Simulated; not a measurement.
**H8O2Si: density, localisation and related maps**

Input

```
crystal:
  periodic: [false, false, false]
  atoms:
    - {symbol: Si, position_ang: [-0.554023, 0.223543, -1.126391]}
    - {symbol: H, position_ang: [-1.098971, -0.489279, 0.330033]}
    - {symbol: H, position_ang: [-0.883318, -1.070226, -1.791541]}
    - {symbol: H, position_ang: [-1.702650, 1.165572, -1.005478]}
    - {symbol: H, position_ang: [0.218436, 0.896355, -2.259541]}
    - {symbol: H, position_ang: [0.957730, -0.121965, 0.948325]}
    - {symbol: O, position_ang: [0.919214, 0.447989, -0.127600]}
    - {symbol: H, position_ang: [-0.418388, -0.755752, 1.220514]}
    - {symbol: O, position_ang: [0.513115, -0.779001, 1.821373]}
    - {symbol: H, position_ang: [1.685369, 0.741617, -0.628250]}
    - {symbol: H, position_ang: [0.363685, -0.258852, 2.618557]}
basis:
  gaussian: {orbitals: def2-TZVPP}
hamiltonian: {xc: pbe0, dispersion: d4}
output: {orbitals: {seedname: orbitals}}
```

Run with:

```sh
dft run in.yaml --threads 4 --pin off --events-out ev --progress --plain --max-ram 9574MiB
```

A transition-state structure; geometry: PBE0-D4/def2-TZVP.

Theory: RKS PBE0-D4/def2-TZVPP.

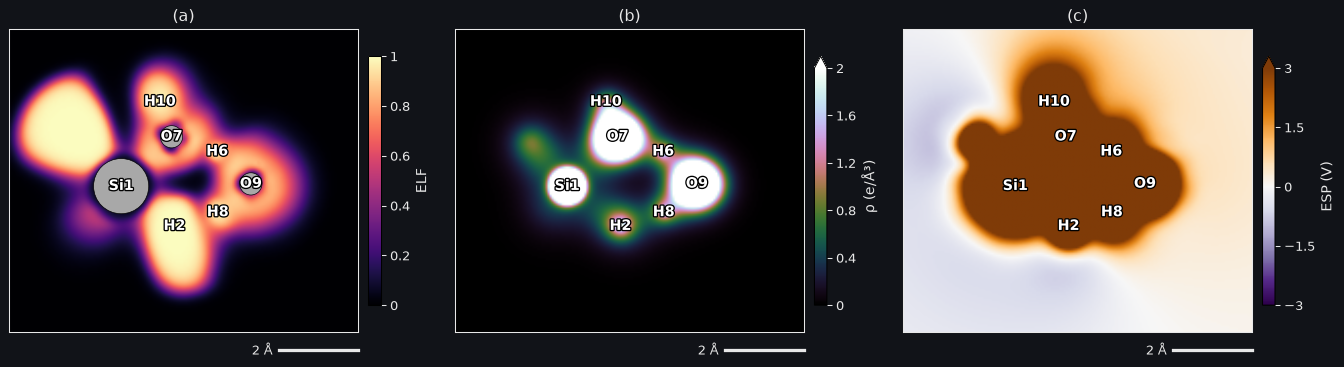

Figure 1. (a) electron localisation function; (b) electron density; (c) electrostatic potential on the plane of atoms O7, H6 and O9. Grey discs cover the atomic cores in the ELF map.

Q: Describe what can be read from this map.

A: The section cuts through Si, H and O sites.
Si–O (1.79 Å): ρ is about 0.84 e/Å³ halfway; the ELF peaks at about 0.90 between the atoms (a polar covalent bond).
O–H (0.96 Å): ρ is about 3.8 e/Å³ halfway; the ELF climbs to about 1 towards the hydrogen, as it does in any bond to H: a covalent bond by its length.
In this plane, outside the dense part of the molecule, the potential is most negative (−0.9 V) near H5, which lies off the plane.

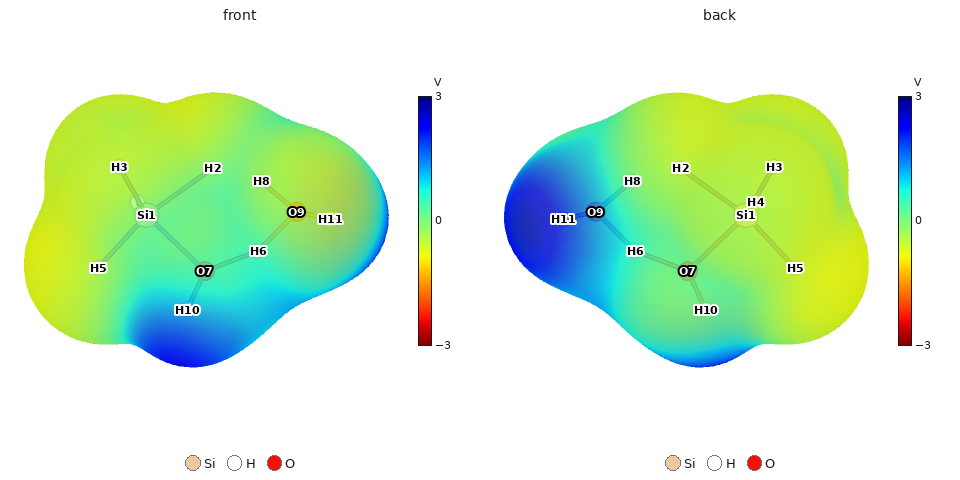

Figure 2. The electrostatic potential painted on the density surface at 0.001 e/bohr³, seen from the front and from behind; red is negative and blue positive.

Q: Describe the electrostatic potential map.

A: The most negative region (about −0.8 V, or −18 kcal/mol for a unit charge) lies over H5, the most positive (about +2.6 V, or +60 kcal/mol for a unit charge) over H11.

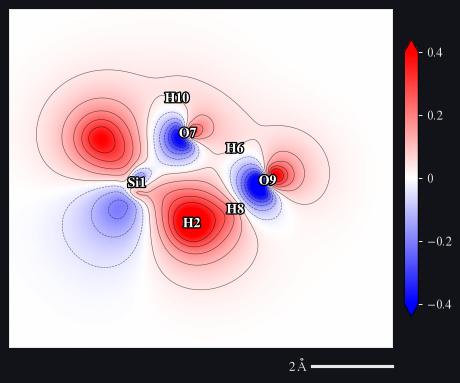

Figure 3. The HOMO on the plane of atoms O7, H6 and O9 (values in Å⁻³ᐟ²; the overall sign is arbitrary).

Q: Where does this orbital lie, and at what energy?

A: It lies mainly on Si1 (about 25 %), H2 (about 20 %), H5 (about 20 %), H3 (about 10 %), H4 (about 10 %) and O9 (about 10 %). Its energy is −6.66 eV.

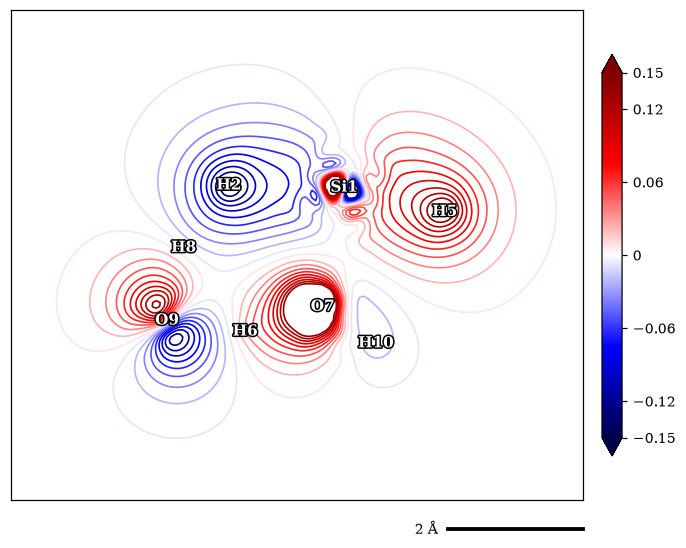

Figure 4. The HOMO−1 on the plane of atoms H2, Si1 and H5 (values in Å⁻³ᐟ²; the overall sign is arbitrary).

Q: Describe this orbital and give its energy.

A: It lies mainly on Si1 (about 35 %), H3 (about 25 %), H4 (about 20 %) and O7 (about 10 %). Its energy is −8.90 eV.

The PBE0-D4/def2-TZVPP run behind this (11 atoms in its input) needed 3.7 s of wall time on 4 threads of AMD EPYC. The host was shared, and the program was a development build.
